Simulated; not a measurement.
This input was run:

```
crystal:
  lattice:
    - [1.8888129079, 1.0905066408, 6.2149636922]
    - [-1.8888129079, 1.0905066408, 6.2149636922]
    - [0.0, -2.1810132817, 6.2149636922]
  atoms:
    - { symbol: Zn, position: [0.0, 0.0, 0.0] }
    - { symbol: Br, position: [0.2550979466, 0.2550979466, 0.2550979466] }
    - { symbol: Br, position: [0.7449020534, 0.7449020534, 0.7449020534] }
kpoints:
  mp_grid: { grid: [6, 6, 6] }
  band_path:
    path:
      - [0.0, 0.0, 0.0]
      - [0.5, 0.5, 0.5]
      - [0.8133236234, 0.1866763766, 0.5]
      - [0.5, -0.1866763766, 0.1866763766]
      - [0.5, 0.0, 0.0]
      - [0.3433381883, -0.3433381883, 0.0]
      - [0.6566618117, 0.0, 0.3433381883]
      - [0.5, 0.0, 0.5]
      - [0.0, 0.166667, -0.166667]
    npoints: 1
hamiltonian:
  xc: hse06
scf:
  occupations: { method: fixed }
  n_extra_bands: 4
output:
  forces: true
  stress: true
  eigenvalues: true
  write_density: true
  write_potential: true
  elf: true
  volumetric_format: npy
```

Run as:
```bash
dft run input.yaml --threads 4 --pin off --max-ram 3686MiB --backend cpu --events-out ev --progress --plain --runs-dir out
```

What will the density of states look like?

There is a gap; over the k points computed it is 4.46 eV (indirect; the smallest direct gap is 4.56 eV). The upper group of valence states starts about 4.6 eV under the valence-band top (which lies at −2.2 eV on this axis), with a gap beneath it; it holds about 12 electrons a cell.

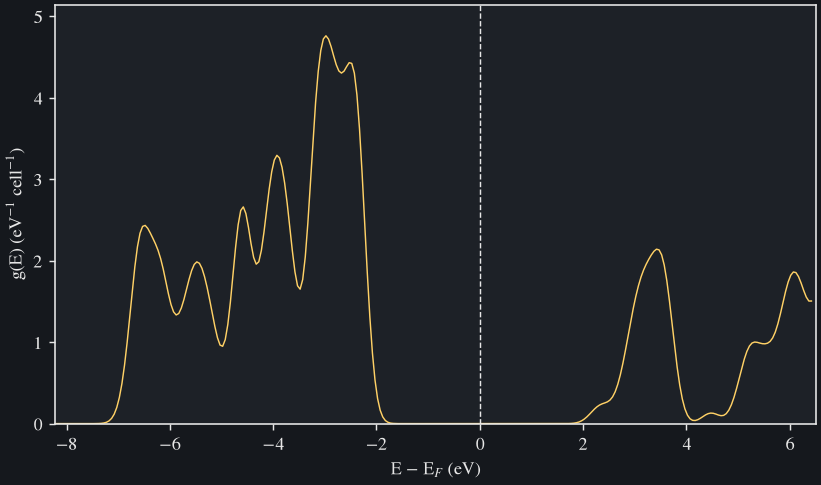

Density of states. Energies are counted from the Fermi level, put mid-gap where there is a gap. The curve is built from the levels of the k mesh with Gaussians 0.4 eV wide, which also blur the band edges.

Time and hardware: the HSE06 single point behind this (3 atoms in its input) took 4.7 min of wall time on 4 threads (processor not recorded). The program was a development build.
